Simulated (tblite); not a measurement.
Geometry relaxation of C$_{3}$H$_{11}$BrGe$_{2}$Si

System: C$_{3}$H$_{11}$BrGe$_{2}$Si.
Method: GFN2-xTB geometry optimisation, gas phase (tblite 0.8.0).

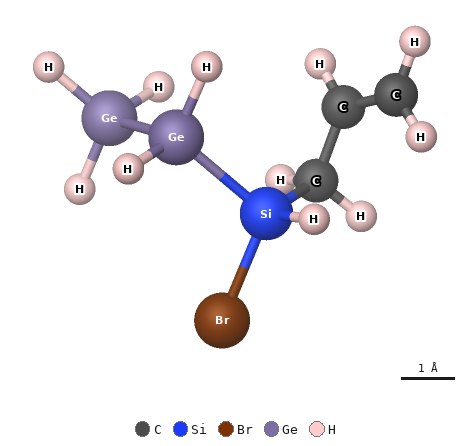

The structure as given in the input (ball-and-stick view, seen at a tilt). Sticks mark near contacts.

Input file:
```
{"job": {"xc": "GFN2-xTB", "basis": "xTB", "kind": "relax"}, "charge": 0, "multiplicity": 1}
C     -2.759300     0.112700     0.862700
C     -1.488000     0.239600     1.201700
C     -0.528600    -0.933500     1.163300
Si    -0.118500    -1.371600    -0.619000
Br     1.408100    -3.039200    -0.606800
Ge     0.760800     0.470800    -1.679800
Ge     2.560100     1.331400    -0.350900
H     -3.160400    -0.828400     0.521400
H     -3.424200     0.970400     0.926400
H     -1.122800     1.191800     1.575400
H      0.402300    -0.659000     1.676500
H     -0.984400    -1.811700     1.676600
H     -1.334800    -1.820700    -1.305200
H     -0.329900     1.553900    -1.817300
H      1.289200     0.075900    -3.075500
H      2.010000     1.715000     1.063400
H      3.647300     0.237500    -0.188100
H      3.164500     2.571500    -1.036400
```

The first line tells a small driver script what to run in tblite; the rest is the geometry in Å.

Hardware: 1 CPU thread, shared host.

Launched with:
```bash
OMP_NUM_THREADS=1 python <driver script> task.json out
```

What the program printed:
```
step      E/eV     max force
  0    -590.57885    0.813
  1    -590.63725    0.676
  2    -590.70807    0.639
  3    -590.73954    0.586
  4    -590.76584    0.415
  5    -590.77792    0.277
  6    -590.78666    0.310
  7    -590.79583    0.320
  8    -590.80440    0.290
  9    -590.81135    0.188
 10    -590.81613    0.137
 11    -590.81938    0.124
 12    -590.82173    0.151
 13    -590.82356    0.143
 14    -590.82486    0.086
 15    -590.82573    0.074
 16    -590.82639    0.062
 17    -590.82700    0.084
 18    -590.82758    0.075
 19    -590.82818    0.092
 20    -590.82878    0.088
 21    -590.82934    0.064
 22    -590.82991    0.068
 23    -590.83055    0.067
 24    -590.83137    0.104
 25    -590.83243    0.104
 26    -590.83367    0.098
 27    -590.83501    0.112
 28    -590.83655    0.104
 29    -590.83847    0.140
 30    -590.84071    0.149
 31    -590.84289    0.135
 32    -590.84490    0.135
 33    -590.84718    0.146
 34    -590.85033    0.206
 35    -590.85432    0.215
 36    -590.85803    0.169
 37    -590.86034    0.124
 38    -590.86161    0.099
 39    -590.86267    0.102
 40    -590.86304    0.155
 41    -590.86428    0.141
 42    -590.86509    0.083
 43    -590.86614    0.043
 44    -590.86666    0.049
 45    -590.86712    0.053
 46    -590.86749    0.059
 47    -590.86798    0.060
 48    -590.86855    0.062
 49    -590.86915    0.057
 50    -590.86973    0.077
 51    -590.87036    0.089
 52    -590.87118    0.083
 53    -590.87216    0.090
 54    -590.87301    0.069
 55    -590.87357    0.057
 56    -590.87398    0.053
 57    -590.87442    0.059
 58    -590.87490    0.065
 59    -590.87533    0.054
 60    -590.87564    0.053
 61    -590.87588    0.044
 62    -590.87612    0.032
 63    -590.87612    0.032
 64    -590.87620    0.027
 65    -590.87633    0.032
 66    -590.87640    0.030
 67    -590.87659    0.053
 68    -590.87674    0.051
 69    -590.87688    0.028
 70    -590.87704    0.032
 71    -590.87721    0.036
 72    -590.87738    0.038
 73    -590.87753    0.029
 74    -590.87767    0.029
 75    -590.87781    0.032
 76    -590.87794    0.029
 77    -590.87804    0.020
 78    -590.87810    0.017
 79    -590.87816    0.019
 80    -590.87822    0.020
 81    -590.87830    0.024
 82    -590.87840    0.023
 83    -590.87852    0.031
 84    -590.87864    0.029
 85    -590.87876    0.022
 86    -590.87887    0.024
 87    -590.87899    0.030
 88    -590.87913    0.038
 89    -590.87928    0.031
 90    -590.87942    0.027
 91    -590.87954    0.023
 92    -590.87965    0.026
 93    -590.87976    0.029
 94    -590.87988    0.028
 95    -590.88000    0.025
 96    -590.88011    0.027
 97    -590.88022    0.033
 98    -590.88032    0.027
 99    -590.88042    0.026
100    -590.88052    0.024
101    -590.88061    0.024
102    -590.88070    0.027
103    -590.88078    0.023
104    -590.88085    0.017
105    -590.88091    0.019
106    -590.88098    0.022
107    -590.88106    0.028
108    -590.88114    0.027
109    -590.88123    0.022
110    -590.88131    0.022
111    -590.88139    0.021
112    -590.88147    0.022
113    -590.88154    0.021
114    -590.88162    0.025
115    -590.88170    0.026
116    -590.88179    0.026
117    -590.88190    0.029
118    -590.88203    0.029
119    -590.88218    0.035
120    -590.88235    0.033
121    -590.88255    0.034
122    -590.88278    0.041
123    -590.88304    0.048
124    -590.88333    0.045
125    -590.88361    0.044
126    -590.88384    0.038
127    -590.88404    0.041
128    -590.88419    0.050
129    -590.88435    0.035
130    -590.88444    0.027
131    -590.88452    0.018
132    -590.88457    0.023
133    -590.88466    0.018
134    -590.88472    0.019
135    -590.88476    0.017
136    -590.88480    0.021
137    -590.88485    0.023
138    -590.88491    0.017
139    -590.88496    0.018
140    -590.88500    0.012
141    -590.88502    0.010
142    -590.88504    0.012
143    -590.88507    0.019
144    -590.88511    0.025
145    -590.88516    0.021
146    -590.88520    0.015
147    -590.88523    0.013
148    -590.88526    0.014
149    -590.88531    0.021
150    -590.88538    0.023
151    -590.88546    0.019
152    -590.88552    0.018
153    -590.88557    0.018
154    -590.88563    0.020
155    -590.88574    0.032
156    -590.88589    0.038
157    -590.88604    0.029
158    -590.88615    0.024
159    -590.88623    0.021
160    -590.88631    0.021
161    -590.88639    0.023
162    -590.88646    0.018
163    -590.88652    0.017
164    -590.88659    0.021
165    -590.88666    0.019
166    -590.88671    0.015
167    -590.88674    0.012
168    -590.88677    0.012
169    -590.88680    0.012
170    -590.88684    0.015
171    -590.88689    0.018
172    -590.88695    0.018
173    -590.88699    0.017
174    -590.88702    0.012
175    -590.88704    0.010
176    -590.88705    0.007
177    -590.88706    0.009
178    -590.88707    0.008
179    -590.88709    0.009
180    -590.88710    0.009
181    -590.88711    0.006
182    -590.88711    0.006
183    -590.88712    0.005
184    -590.88712    0.005
185    -590.88712    0.004
186    -590.88713    0.004
```

Trajectory as extended XYZ (Å, eV, eV/Å), 12 frames, from step=0 to step=186:
```
18
Properties=species:S:1:pos:R:3:forces:R:3 step=0 energy=-590.57885
C    -2.7593    0.1127    0.8627   -0.0400   0.4580   0.0340
C    -1.4880    0.2396    1.2017    0.2060  -0.6680   0.1250
C    -0.5286   -0.9335    1.1633   -0.3700   0.1910   0.6980
Si   -0.1185   -1.3716   -0.6190   -0.2560  -0.4360  -0.4000
Br    1.4081   -3.0392   -0.6068   -0.3470   0.2810  -0.0150
Ge    0.7608    0.4708   -1.6798    0.3590   0.3870  -0.1350
Ge    2.5601    1.3314   -0.3509   -0.0330   0.0180  -0.0570
H    -3.1604   -0.8284    0.5214   -0.0790   0.1130   0.0300
H    -3.4242    0.9704    0.9264    0.0540  -0.3900  -0.0980
H    -1.1228    1.1918    1.5754    0.1260  -0.1770  -0.1590
H     0.4023   -0.6590    1.6765   -0.2070  -0.1660   0.0890
H    -0.9844   -1.8117    1.6766    0.3480   0.6030  -0.2210
H    -1.3348   -1.8207   -1.3052    0.1230  -0.2810   0.0650
H    -0.3299    1.5539   -1.8173    0.3220  -0.3530  -0.2080
H     1.2892    0.0759   -3.0755   -0.3010   0.2960   0.2950
H     2.0100    1.7150    1.0634    0.4540  -0.0960  -0.5930
H     3.6473    0.2375   -0.1881   -0.3400   0.5840   0.0780
H     3.1645    2.5715   -1.0364   -0.0200  -0.3640   0.4740
18
Properties=species:S:1:pos:R:3:forces:R:3 step=16 energy=-590.82639
C    -2.7611    0.1222    0.8692   -0.0190  -0.0130   0.0170
C    -1.4920    0.2064    1.2283    0.0100   0.0200  -0.0530
C    -0.5479   -0.9495    1.1915   -0.0150   0.0220  -0.0220
Si   -0.1984   -1.3838   -0.6354    0.0250  -0.0260   0.0510
Br    1.3263   -3.0228   -0.6189   -0.0250   0.0170  -0.0100
Ge    0.7745    0.4756   -1.6763   -0.0120   0.0140  -0.0230
Ge    2.5725    1.3604   -0.3842   -0.0020   0.0120   0.0050
H    -3.1913   -0.8169    0.5567   -0.0280   0.0250   0.0340
H    -3.4251    0.9691    0.8946    0.0210  -0.0140  -0.0060
H    -1.0777    1.1613    1.5319    0.0080  -0.0370  -0.0110
H     0.3832   -0.6916    1.7025   -0.0020  -0.0370  -0.0200
H    -0.9763   -1.8090    1.7100   -0.0130  -0.0050  -0.0320
H    -1.3548   -1.9891   -1.2938    0.0120   0.0020   0.0240
H    -0.2770    1.5355   -1.9196    0.0300  -0.0100   0.0170
H     1.2352    0.1676   -3.0838   -0.0010  -0.0090   0.0500
H     2.1088    1.7411    0.9949    0.0000   0.0170  -0.0050
H     3.6505    0.3459   -0.1520    0.0060   0.0180  -0.0090
H     3.2420    2.5838   -0.9273    0.0050   0.0030  -0.0080
18
Properties=species:S:1:pos:R:3:forces:R:3 step=33 energy=-590.84718
C    -2.7893    0.1426    0.9414   -0.0240  -0.0120  -0.0840
C    -1.4856    0.1731    1.1515    0.0040   0.0190   0.0670
C    -0.6069   -1.0302    1.1674   -0.0100   0.0090   0.0450
Si   -0.1882   -1.4198   -0.6471    0.0620  -0.0150   0.0580
Br    1.3325   -3.0569   -0.6803   -0.0040  -0.0030   0.0080
Ge    0.8114    0.4666   -1.6054   -0.0120   0.0670  -0.1290
Ge    2.6081    1.4421   -0.3795   -0.0320  -0.0300  -0.0060
H    -3.3132   -0.7865    0.7772   -0.0050   0.0240   0.0840
H    -3.3831    1.0401    0.9180   -0.0080  -0.0240  -0.0020
H    -0.9855    1.1276    1.2875    0.0140  -0.0550   0.0010
H     0.2876   -0.8343    1.7585    0.0950   0.0130  -0.0410
H    -1.1039   -1.8872    1.6187   -0.1340   0.0010   0.0220
H    -1.3575   -2.0161   -1.2861    0.0030   0.0250  -0.0790
H    -0.2264    1.5382   -1.8745    0.0180  -0.0780  -0.0190
H     1.2885    0.1176   -3.0003   -0.0170   0.0530   0.0330
H     2.1615    1.8804    0.9855    0.0110   0.0100   0.0220
H     3.7083    0.4577   -0.1412    0.0500   0.0100   0.0270
H     3.2329    2.6514   -1.0029   -0.0100  -0.0130  -0.0090
18
Properties=species:S:1:pos:R:3:forces:R:3 step=50 energy=-590.86973
C    -2.8044    0.1735    1.0201    0.0130   0.0040   0.0760
C    -1.4868    0.1439    1.1060    0.0090  -0.0100   0.0100
C    -0.6778   -1.1041    1.1522    0.0090  -0.0200  -0.0040
Si   -0.1617   -1.4503   -0.6493    0.0220  -0.0240  -0.0260
Br    1.3354   -3.1089   -0.6774   -0.0270   0.0140   0.0250
Ge    0.8532    0.4496   -1.5727    0.0220   0.0020  -0.0130
Ge    2.6293    1.4954   -0.3738   -0.0050  -0.0020  -0.0100
H    -3.3868   -0.7334    1.0644   -0.0190   0.0360  -0.0460
H    -3.3492    1.0982    0.9393   -0.0220  -0.0250   0.0220
H    -0.9167    1.0684    1.0802    0.0020  -0.0140  -0.0210
H     0.1966   -0.9770    1.7929    0.0240   0.0240  -0.0160
H    -1.2593   -1.9367    1.5477   -0.0420   0.0090  -0.0010
H    -1.3001   -1.9774   -1.4005    0.0180  -0.0060   0.0030
H    -0.2138    1.4787   -1.8663   -0.0050   0.0040   0.0010
H     1.3522    0.1316   -2.9616    0.0060  -0.0060  -0.0200
H     2.2001    1.9927    0.9773   -0.0010   0.0080   0.0010
H     3.7818    0.5777   -0.1072   -0.0030  -0.0090   0.0070
H     3.1992    2.6844   -1.0828   -0.0030   0.0170   0.0130
18
Properties=species:S:1:pos:R:3:forces:R:3 step=67 energy=-590.87659
C    -2.8116    0.1959    1.0907   -0.0520   0.0080  -0.0020
C    -1.4932    0.1361    1.0886    0.0270   0.0010   0.0120
C    -0.7055   -1.1254    1.1115   -0.0070   0.0200  -0.0050
Si   -0.1404   -1.4685   -0.6763    0.0040  -0.0170  -0.0020
Br    1.3213   -3.1554   -0.5974    0.0090   0.0160  -0.0130
Ge    0.8875    0.4357   -1.5864    0.0260  -0.0050   0.0140
Ge    2.6343    1.5225   -0.3781   -0.0060  -0.0080  -0.0050
H    -3.4162   -0.6941    1.1601    0.0010  -0.0030   0.0040
H    -3.3433    1.1300    1.0362    0.0050   0.0020   0.0140
H    -0.9066    1.0480    1.0191    0.0080   0.0000  -0.0010
H     0.1630   -1.0175    1.7653    0.0060  -0.0030   0.0000
H    -1.3092   -1.9512    1.4892   -0.0010   0.0040  -0.0080
H    -1.2482   -1.9926   -1.4728   -0.0040  -0.0110   0.0000
H    -0.2011    1.4446   -1.8709   -0.0100   0.0130  -0.0130
H     1.3887    0.1375   -2.9795    0.0040  -0.0120  -0.0100
H     2.1823    2.0258    0.9634   -0.0060  -0.0030   0.0020
H     3.7921    0.6169   -0.0905    0.0020   0.0050   0.0070
H     3.1973    2.7178   -1.0840   -0.0070  -0.0070   0.0040
18
Properties=species:S:1:pos:R:3:forces:R:3 step=84 energy=-590.87864
C    -2.8148    0.2064    1.1123   -0.0130   0.0060   0.0100
C    -1.4963    0.1435    1.0915    0.0140  -0.0100   0.0110
C    -0.7127   -1.1210    1.1003    0.0130   0.0010  -0.0030
Si   -0.1471   -1.4669   -0.6872    0.0130  -0.0070  -0.0050
Br    1.3563   -3.1181   -0.6213   -0.0020  -0.0010   0.0090
Ge    0.8931    0.4279   -1.6014    0.0040  -0.0110  -0.0010
Ge    2.6281    1.5103   -0.3735   -0.0250  -0.0080  -0.0130
H    -3.4196   -0.6838    1.1795   -0.0020   0.0080   0.0080
H    -3.3435    1.1432    1.0807   -0.0030  -0.0020  -0.0050
H    -0.9070    1.0539    1.0237    0.0000  -0.0060  -0.0030
H     0.1596   -1.0189    1.7499    0.0120   0.0060   0.0100
H    -1.3156   -1.9463    1.4807   -0.0060   0.0040  -0.0180
H    -1.2450   -2.0233   -1.4746   -0.0080   0.0050  -0.0110
H    -0.1799    1.4488   -1.9069    0.0010   0.0010  -0.0170
H     1.4124    0.1074   -2.9844   -0.0070   0.0040   0.0070
H     2.1525    2.0099    0.9595   -0.0120   0.0060   0.0260
H     3.7917    0.6205   -0.0673    0.0060  -0.0050  -0.0020
H     3.1792    2.7128   -1.0731    0.0140   0.0090  -0.0030
18
Properties=species:S:1:pos:R:3:forces:R:3 step=101 energy=-590.88061
C    -2.8082    0.2218    1.1576   -0.0020  -0.0060   0.0080
C    -1.4917    0.1457    1.0949    0.0120   0.0080  -0.0090
C    -0.7135   -1.1215    1.0815   -0.0030   0.0050   0.0040
Si   -0.1432   -1.4593   -0.7063   -0.0020   0.0040   0.0060
Br    1.3781   -3.0912   -0.6049    0.0060  -0.0140  -0.0070
Ge    0.8952    0.4267   -1.6370    0.0190   0.0020   0.0030
Ge    2.5972    1.5099   -0.3626   -0.0140  -0.0080  -0.0170
H    -3.4188   -0.6619    1.2492   -0.0110  -0.0010   0.0000
H    -3.3291    1.1636    1.1364    0.0060  -0.0120   0.0040
H    -0.8991    1.0518    1.0068    0.0170   0.0130  -0.0110
H     0.1601   -1.0325    1.7325   -0.0030   0.0050   0.0050
H    -1.3203   -1.9497    1.4491   -0.0040   0.0020   0.0020
H    -1.2296   -2.0309   -1.4974   -0.0160  -0.0080  -0.0140
H    -0.1631    1.4419   -2.0062   -0.0030  -0.0080   0.0040
H     1.4582    0.0704   -2.9941    0.0010   0.0070   0.0130
H     2.0945    1.9897    0.9694   -0.0040   0.0030   0.0030
H     3.7535    0.6129   -0.0468   -0.0010  -0.0020   0.0040
H     3.1710    2.7187   -1.0339    0.0010   0.0100   0.0030
18
Properties=species:S:1:pos:R:3:forces:R:3 step=118 energy=-590.88203
C    -2.7920    0.2371    1.1936    0.0080   0.0010  -0.0030
C    -1.4790    0.1559    1.0792   -0.0060  -0.0150  -0.0220
C    -0.7130   -1.1196    1.0627    0.0120   0.0090  -0.0030
Si   -0.1400   -1.4711   -0.7229   -0.0090   0.0090   0.0120
Br    1.3721   -3.1131   -0.6256   -0.0090   0.0000   0.0030
Ge    0.9045    0.4133   -1.6513    0.0170   0.0060   0.0000
Ge    2.5681    1.5190   -0.3479   -0.0070  -0.0100  -0.0100
H    -3.4002   -0.6447    1.3198    0.0020   0.0190   0.0070
H    -3.3121    1.1793    1.1800    0.0050  -0.0060  -0.0020
H    -0.8838    1.0573    0.9521   -0.0090  -0.0230   0.0040
H     0.1621   -1.0346    1.7127    0.0000  -0.0090   0.0060
H    -1.3294   -1.9393    1.4356    0.0240   0.0150  -0.0060
H    -1.2283   -2.0361   -1.5168   -0.0140  -0.0070  -0.0090
H    -0.1619    1.4069   -2.0531    0.0010   0.0040  -0.0030
H     1.5091    0.0567   -2.9898   -0.0100   0.0000   0.0050
H     2.0380    1.9870    0.9781    0.0070   0.0020   0.0010
H     3.7196    0.6194   -0.0211    0.0030   0.0050   0.0200
H     3.1575    2.7330   -0.9970   -0.0150   0.0020   0.0000
18
Properties=species:S:1:pos:R:3:forces:R:3 step=135 energy=-590.88476
C    -2.7445    0.2752    1.2674   -0.0040  -0.0060  -0.0150
C    -1.4513    0.1574    1.0313    0.0140   0.0000  -0.0020
C    -0.6973   -1.1246    1.0172    0.0030   0.0010   0.0010
Si   -0.1522   -1.5003   -0.7718   -0.0040   0.0050   0.0090
Br    1.3205   -3.1776   -0.6736   -0.0070   0.0030  -0.0010
Ge    0.9296    0.3760   -1.6781    0.0000  -0.0030   0.0020
Ge    2.4992    1.5269   -0.2988   -0.0030  -0.0010  -0.0040
H    -3.3558   -0.5810    1.5025   -0.0030  -0.0050   0.0030
H    -3.2444    1.2282    1.2456    0.0010  -0.0080   0.0040
H    -0.8595    1.0402    0.8005    0.0060   0.0070   0.0040
H     0.1924   -1.0327    1.6478    0.0020  -0.0040  -0.0020
H    -1.3073   -1.9340    1.4203   -0.0020   0.0060  -0.0030
H    -1.2574   -2.0424   -1.5595   -0.0010   0.0070   0.0010
H    -0.1257    1.3548   -2.1437    0.0030   0.0030   0.0010
H     1.6061    0.0221   -2.9814    0.0000  -0.0100   0.0000
H     1.9019    1.9896    0.9999   -0.0110   0.0020   0.0030
H     3.6642    0.6717    0.0941    0.0030   0.0000   0.0000
H     3.0725    2.7568   -0.9314    0.0010   0.0010  -0.0020
18
Properties=species:S:1:pos:R:3:forces:R:3 step=152 energy=-590.88552
C    -2.7265    0.2773    1.2782   -0.0110   0.0020   0.0000
C    -1.4351    0.1625    1.0315   -0.0040   0.0020  -0.0020
C    -0.6856   -1.1215    1.0134   -0.0020   0.0070   0.0030
Si   -0.1621   -1.4978   -0.7802    0.0020  -0.0060  -0.0060
Br    1.2847   -3.1966   -0.7004    0.0050  -0.0090  -0.0010
Ge    0.9408    0.3627   -1.6882   -0.0020   0.0040  -0.0040
Ge    2.4790    1.5301   -0.2904    0.0040   0.0030   0.0050
H    -3.3303   -0.5800    1.5282   -0.0100  -0.0050  -0.0110
H    -3.2320    1.2270    1.2548    0.0030   0.0030   0.0100
H    -0.8466    1.0451    0.7915    0.0050  -0.0010  -0.0020
H     0.2098   -1.0346    1.6361    0.0020  -0.0080   0.0040
H    -1.2991   -1.9269    1.4187    0.0120  -0.0010   0.0140
H    -1.2799   -2.0203   -1.5628   -0.0090   0.0060   0.0010
H    -0.1010    1.3441   -2.1775    0.0000  -0.0020  -0.0070
H     1.6334   -0.0134   -2.9759    0.0060   0.0000  -0.0060
H     1.8445    1.9877    0.9925    0.0000   0.0040   0.0080
H     3.6480    0.6943    0.1309    0.0000  -0.0050   0.0010
H     3.0492    2.7664   -0.9123   -0.0010   0.0050  -0.0060
18
Properties=species:S:1:pos:R:3:forces:R:3 step=169 energy=-590.88680
C    -2.7148    0.2673    1.2707    0.0010  -0.0020   0.0010
C    -1.4174    0.1629    1.0505   -0.0030   0.0050  -0.0060
C    -0.6590   -1.1161    1.0243   -0.0060   0.0050   0.0050
Si   -0.1778   -1.4908   -0.7816    0.0000  -0.0050  -0.0070
Br    1.2056   -3.2433   -0.7541    0.0000   0.0030   0.0010
Ge    0.9580    0.3453   -1.7018   -0.0070   0.0080   0.0050
Ge    2.4565    1.5417   -0.2837    0.0070   0.0020   0.0080
H    -3.3210   -0.5976    1.4880    0.0000   0.0060   0.0010
H    -3.2225    1.2164    1.2578    0.0030  -0.0120  -0.0010
H    -0.8289    1.0516    0.8353    0.0010   0.0050   0.0050
H     0.2472   -1.0216    1.6295    0.0090  -0.0020  -0.0050
H    -1.2573   -1.9252    1.4441   -0.0040  -0.0040   0.0040
H    -1.3351   -1.9592   -1.5408   -0.0040  -0.0030  -0.0050
H    -0.0712    1.3187   -2.2328    0.0020  -0.0020  -0.0020
H     1.6799   -0.0517   -2.9674    0.0060  -0.0020   0.0050
H     1.7941    2.0042    0.9842    0.0020   0.0010  -0.0020
H     3.6276    0.7245    0.1691   -0.0040  -0.0070  -0.0010
H     3.0274    2.7791   -0.9031   -0.0030   0.0050  -0.0080
18
Properties=species:S:1:pos:R:3:forces:R:3 step=186 energy=-590.88713
C    -2.7080    0.2660    1.2766   -0.0010   0.0000  -0.0020
C    -1.4106    0.1647    1.0553   -0.0010  -0.0010   0.0010
C    -0.6525   -1.1143    1.0220    0.0010   0.0010   0.0000
Si   -0.1897   -1.4894   -0.7888    0.0020   0.0000  -0.0030
Br    1.1833   -3.2501   -0.7716   -0.0010   0.0010  -0.0010
Ge    0.9596    0.3414   -1.7034   -0.0010   0.0000   0.0020
Ge    2.4427    1.5469   -0.2768    0.0020   0.0000   0.0010
H    -3.3131   -0.6005    1.4899    0.0010   0.0010   0.0010
H    -3.2172    1.2140    1.2677   -0.0010  -0.0010   0.0010
H    -0.8233    1.0556    0.8454   -0.0010  -0.0030   0.0000
H     0.2625   -1.0197    1.6142    0.0000   0.0000   0.0030
H    -1.2455   -1.9230    1.4505   -0.0010   0.0010  -0.0020
H    -1.3531   -1.9487   -1.5445   -0.0010   0.0010   0.0010
H    -0.0563    1.3095   -2.2680    0.0010   0.0000  -0.0010
H     1.7099   -0.0711   -2.9473    0.0010  -0.0010  -0.0010
H     1.7769    2.0150    0.9868    0.0010   0.0010   0.0000
H     3.6108    0.7288    0.1821    0.0000  -0.0010   0.0010
H     3.0148    2.7812   -0.9018    0.0000   0.0010  -0.0020
```

Summary:

- outcome: converged
- total energy: −590.8871 eV
- wall time: 1.8 s
- peak memory: 1.1 GiB

Hardware used: one thread of Intel Xeon 6975P-C. The machine was shared with other jobs.
